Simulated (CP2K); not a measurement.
# C2H5B3 (closo-1,2-C2B3): PM6

Aim: the energy change on altering one bond length of C2H5B3 (closo-1,2-C2B3) at PM6, from 2 runs. 

Program for the calculation: CP2K 2026.2.

2 further runs of the same task are left out: 2 set aside as unsound or not needed.

## Step 1: Starting point

The species is C2H5B3 (10 atoms), meant as a singlet with charge 0. Geometry: relaxed at GFN2-xTB.

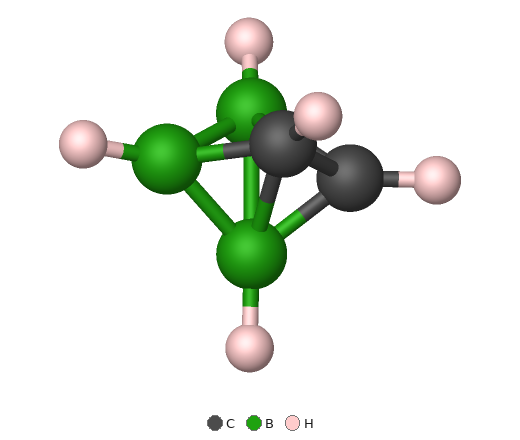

The structure, seen from a chosen angle (carbon dark grey, boron green, hydrogen pink).

## Step 2: Energy and gradient at PM6

The input, molecule.xyz:

```xyz
10

C      0.092140     0.549580     0.690870
B      0.671590    -0.851470    -0.161700
C      0.675450     0.608200    -0.666960
B     -0.754160    -0.725380     0.667970
B     -0.791600     0.131810    -0.747690
H      0.297190     1.299530     1.436300
H      1.535620    -1.625940    -0.172820
H      1.336290     1.346510    -1.075600
H     -1.420450    -1.238020     1.472990
H     -1.642070     0.505180    -1.443340
```

The input, calc.inp:

```
&GLOBAL
 PROJECT calc
 RUN_TYPE ENERGY_FORCE
 PRINT_LEVEL MEDIUM
&END GLOBAL

&FORCE_EVAL
 METHOD QUICKSTEP
 &DFT
  &QS
   METHOD PM6
   EPS_DEFAULT 1.0E-10
   &SE
    &COULOMB
     CUTOFF [angstrom] 50
     RC_RANGE [angstrom] 0
    &END COULOMB
    &EXCHANGE
     CUTOFF [angstrom] 50
     RC_RANGE [angstrom] 0
    &END EXCHANGE
   &END SE
  &END QS
  &POISSON
   PERIODIC NONE
   POISSON_SOLVER ANALYTIC
  &END POISSON
  &SCF
   SCF_GUESS ATOMIC
   EPS_SCF 1.0E-06
   MAX_SCF 30
   &OT
    MINIMIZER DIIS
    PRECONDITIONER FULL_SINGLE_INVERSE
   &END OT
   &OUTER_SCF
    EPS_SCF 1.0E-06
    MAX_SCF 5
   &END OUTER_SCF
  &END SCF
  # extra output
  &PRINT
   &MOMENTS
    PERIODIC F
    REFERENCE COM
    MAX_MOMENT 1
   &END MOMENTS
   &MO_CUBES
    NLUMO 1
    NHOMO -1
    WRITE_CUBE F
   &END MO_CUBES
   &HIRSHFELD OFF
   &END HIRSHFELD
  &END PRINT
 &END DFT
 &SUBSYS
  &CELL
   ABC 15.2 15 14.9
   PERIODIC NONE
  &END CELL
  &TOPOLOGY
   COORD_FILE_NAME molecule.xyz
   COORD_FILE_FORMAT XYZ
   &CENTER_COORDINATES
   &END CENTER_COORDINATES
  &END TOPOLOGY
 &END SUBSYS
 &PRINT
  &FORCES ON
  &END FORCES
 &END PRINT
&END FORCE_EVAL
```

Command:

```sh
$ OMP_NUM_THREADS=1 cp2k.psmp -i calc.inp > calc.out 2>&1
```

Output:

```text
CP2K| version string:                                       CP2K version 2026.2
[...]
 GLOBAL| Method name                                                        CP2K
[...]
 GLOBAL| Run type                                                   ENERGY_FORCE
[...]
                             - Atoms:                                         10
[...]
                             - Spherical basis functions:                     25
[...]
 Number of electrons:                                                         22
[...]
     1 OT DIIS     0.80E-01    0.0     0.30585269       -12.6656900181 -1.27E+01
[...]
    22 OT DIIS     0.80E-01    0.0     0.00000054       -17.4716901134 -9.15E-11
  *** SCF run converged in    22 steps ***
  Core-core repulsion energy [eV]:                           1318.86728387696189
  Core Hamiltonian energy [eV]:                              -722.20047570202814
  Two-electron integral energy [eV]:                        -2144.19134894564422
  Electronic energy [eV]:                                   -1794.29615017485003
  Total energy [eV]:                                         -475.42886629788819
  Atomic reference energy [eV]:                               479.01929171021044
  Heat of formation [kcal/mol]:                                82.79718351772799
[...]
 SE_DIPOLE| Moment [Debye]         -0.81645097      -1.34290968      -0.20220972
 SE_DIPOLE| Derivative [a.u.]       0.00000000       0.00000000       0.00000000
 *** WARNING in qs_scf_post_se.F:140 :: Printing of MO cube files not ***
 *** implemented for Semi-Empirical method.                           ***
 ENERGY| Total FORCE_EVAL ( QS ) energy [hartree]            -17.471690113386774
 FORCES| Atomic forces [hartree/bohr]
 FORCES|   Atom     x               y               z               |f|
 FORCES|      1  5.84773797E-03  3.63991961E-02  4.65470644E-02   5.93778302E-02
 FORCES|      2  1.56619310E-02 -2.57079515E-02 -1.08907060E-02   3.20125339E-02
 FORCES|      3  2.37408912E-02  2.43823151E-02 -1.88350506E-02   3.88958396E-02
 FORCES|      4 -1.13063188E-02 -1.11884050E-02  9.31771574E-03   1.84345621E-02
 FORCES|      5 -1.96853708E-02 -1.91673424E-03 -2.49873862E-02   3.18678076E-02
 FORCES|      6 -2.39794293E-03 -1.23129010E-03  3.91512825E-03   4.75336037E-03
 FORCES|      7  3.04488745E-03 -9.55871123E-03  7.43434143E-04   1.00594729E-02
 FORCES|      8 -1.52471702E-03 -4.68838004E-03 -4.17699765E-03   6.46165449E-03
 FORCES|      9 -4.41255118E-03 -5.07105355E-03  2.44939419E-03   7.15441988E-03
 FORCES|     10 -8.96854692E-03 -1.41898557E-03 -4.08259620E-03   9.95569915E-03
 FORCES| Sum     2.08166817E-16  1.38777878E-16  5.93275429E-16
 FORCES| Total atomic force                                       6.43869907E-16
[...]
```

Run time: 1.4 s. Hardware: 1 thread of Intel Xeon 6975P-C (Granite Rapids), shared host; peak memory 0.19 GiB.

## Step 3: The distorted shape at the same level

The input, molecule.xyz:

```xyz
10

C     -0.771924     1.324080     0.701990
B     -0.192474    -0.076970    -0.150580
C     -0.188614     1.382700    -0.655840
B     -1.618224     0.049120     0.679090
B     -1.655664     0.906310    -0.736570
H     -0.566874     2.074030     1.447420
H      1.535620    -1.625940    -0.172820
H      0.472226     2.121010    -1.064480
H     -2.284514    -0.463520     1.484110
H     -2.506134     1.279680    -1.432220
```

The input, calc.inp:

```
&GLOBAL
  PROJECT calc
  RUN_TYPE ENERGY_FORCE
  PRINT_LEVEL MEDIUM
&END

&FORCE_EVAL
  METHOD QS
  &DFT
    ! Quickstep
    &QS
      METHOD PM6
      EPS_DEFAULT 1.0E-10
      &SE
        &COULOMB
          CUTOFF [angstrom] 50
          RC_RANGE [angstrom] 0
        &END
        &EXCHANGE
          CUTOFF [angstrom] 50
          RC_RANGE [angstrom] 0
        &END
      &END
    &END
    &POISSON
      PERIODIC NONE
      POISSON_SOLVER ANALYTIC
    &END
    ! SCF settings
    &SCF
      SCF_GUESS ATOMIC
      EPS_SCF 1.0E-06
      MAX_SCF 30
      &OT
        MINIMIZER DIIS
        PRECONDITIONER FULL_SINGLE_INVERSE
      &END
      &OUTER_SCF
        EPS_SCF 1.0E-06
        MAX_SCF 5
      &END
    &END
    &PRINT
      &MOMENTS
        PERIODIC F
        REFERENCE COM
        MAX_MOMENT 1
      &END
      &MO_CUBES
        NLUMO 1
        NHOMO -1
        WRITE_CUBE F
      &END
      &HIRSHFELD OFF
      &END
    &END
  &END
  &SUBSYS
    ! box in angstrom
    &CELL
      ABC 16 15.7 14.9
      PERIODIC NONE
    &END
    &TOPOLOGY
      COORD_FILE_NAME molecule.xyz
      COORD_FILE_FORMAT XYZ
      &CENTER_COORDINATES
      &END
    &END
  &END
  ! extra output
  &PRINT
    &FORCES ON
    &END
  &END
&END
```

Command:

```sh
$ OMP_NUM_THREADS=1 cp2k.psmp -i calc.inp -o calc.out
```

Output:

```text
CP2K| version string:                                       CP2K version 2026.2
[...]
 GLOBAL| Method name                                                        CP2K
[...]
 GLOBAL| Run type                                                   ENERGY_FORCE
[...]
                             - Atoms:                                         10
[...]
                             - Spherical basis functions:                     25
[...]
 Number of electrons:                                                         22
[...]
     1 OT DIIS     0.80E-01    0.0     0.29332453       -12.7524799347 -1.28E+01
[...]
    19 OT DIIS     0.80E-01    0.0     0.00000096       -17.2874963509 -2.29E-10
  *** SCF run converged in    19 steps ***
  Core-core repulsion energy [eV]:                           1286.66662948846169
  Core Hamiltonian energy [eV]:                              -717.58998961938346
  Two-electron integral energy [eV]:                        -2078.98667798378438
  Electronic energy [eV]:                                   -1757.08332861127565
  Total energy [eV]:                                         -470.41669912281407
  Atomic reference energy [eV]:                               479.01929171021044
  Heat of formation [kcal/mol]:                               198.38051355764435
[...]
 SE_DIPOLE| Moment [Debye]         -2.52535384       0.07469692      -0.14201133
 SE_DIPOLE| Derivative [a.u.]       0.00000000       0.00000000       0.00000000
 *** WARNING in qs_scf_post_se.F:140 :: Printing of MO cube files not ***
 *** implemented for Semi-Empirical method.                           ***
 ENERGY| Total FORCE_EVAL ( QS ) energy [hartree]            -17.287496350922051
 FORCES| Atomic forces [hartree/bohr]
 FORCES|   Atom     x               y               z               |f|
 FORCES|      1  4.67718822E-03  4.09369315E-02  4.83839636E-02   6.35508960E-02
 FORCES|      2  6.55013534E-02 -7.77944794E-02 -1.11657417E-02   1.02308759E-01
 FORCES|      3  3.00286441E-02  2.14625343E-02 -2.02340455E-02   4.20924749E-02
 FORCES|      4 -9.16494312E-03 -1.47775141E-02  8.93088469E-03   1.95481919E-02
 FORCES|      5 -2.22234988E-02 -2.10495681E-03 -2.48569622E-02   3.34093297E-02
 FORCES|      6 -2.71576954E-03 -1.73688397E-03  3.34046576E-03   4.64229271E-03
 FORCES|      7 -5.10038643E-02  4.42410421E-02  9.43241283E-04   6.75244673E-02
 FORCES|      8 -2.14708971E-03 -4.94013868E-03 -3.78251548E-03   6.58197446E-03
 FORCES|      9 -4.15423765E-03 -4.83677752E-03  2.16705333E-03   6.73410925E-03
 FORCES|     10 -8.79778265E-03 -4.49757305E-04 -3.72634380E-03   9.56498297E-03
 FORCES| Sum     2.35922393E-16  2.77555756E-17  4.59701721E-16
 FORCES| Total atomic force                                       5.17450886E-16
[...]
```

Wall time 1.4 s (1 thread of Intel Xeon 6975P-C (Granite Rapids), shared host); peak memory 0.19 GiB.

## Step 4: What came out

At PM6:

| quantity | value |
| --- | --- |
| first shape: total energy | -17.47169 Eh |
| first shape: dipole moment | 1.58 D |
| first shape: heat of formation at this unrelaxed shape | 82.8 kcal/mol |
| first shape: largest force on an atom | 3.053 eV/Å |
| distorted shape: total energy | -17.28750 Eh |
| distorted shape: dipole moment | 2.53 D |
| distorted shape: heat of formation at this unrelaxed shape | 198.4 kcal/mol |
| distorted shape: largest force on an atom | 5.261 eV/Å |
| energy change with the B2–H7 bond stretched from 1.160 to 2.321 Å | 5.012 eV |

In words: One bond (distorted shape) is far stretched, which a spin-restricted single reference describes badly. With the B2–H7 bond stretched from 1.160 to 2.321 Å the energy rises by 5.01 eV (484 kJ/mol). The first shape isn't relaxed at this level, so the change isn't measured from a minimum. A restricted reference can't describe the breaking bond well at this length. The largest force (first shape) is 3.05 eV/Å: the shape isn't a stationary point for this species at this level.
